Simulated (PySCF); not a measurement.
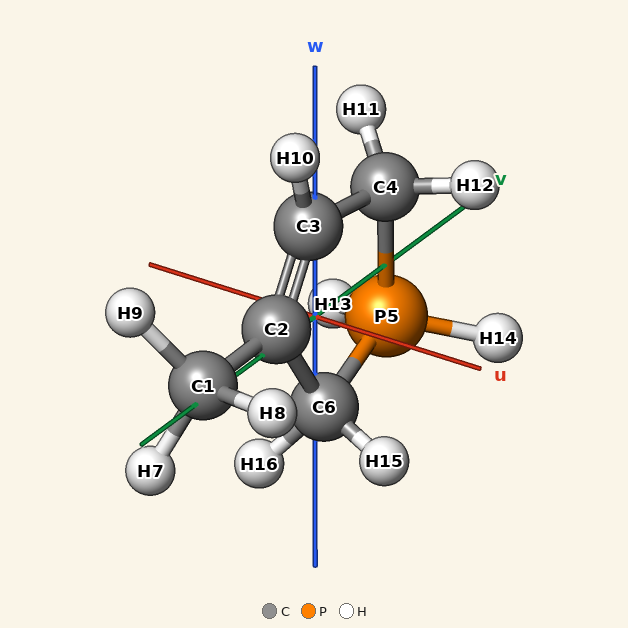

The lines u, v and w are the principal axes of the static dipole polarisability. The species has charge +1 and is a spin singlet. Geometry: a distorted geometry made from a computed GFN2-xTB structure, not a minimum. Computed with B3LYP/def2-SVPD (PySCF 2.14.0).

### Along which axis is the molecule most polarisable, and along which least?

Most along v (nearly parallel to the C1–C2 bond), least along u.

### Give the three principal values.

u 62.6, v 96.5, w 83.5 bohr³; mean 80.8, anisotropy 29.7 bohr³.

The TDDFT B3LYP/def2-SVPD run behind this (16 atoms in its input) took 60 s on one thread (processor not recorded).
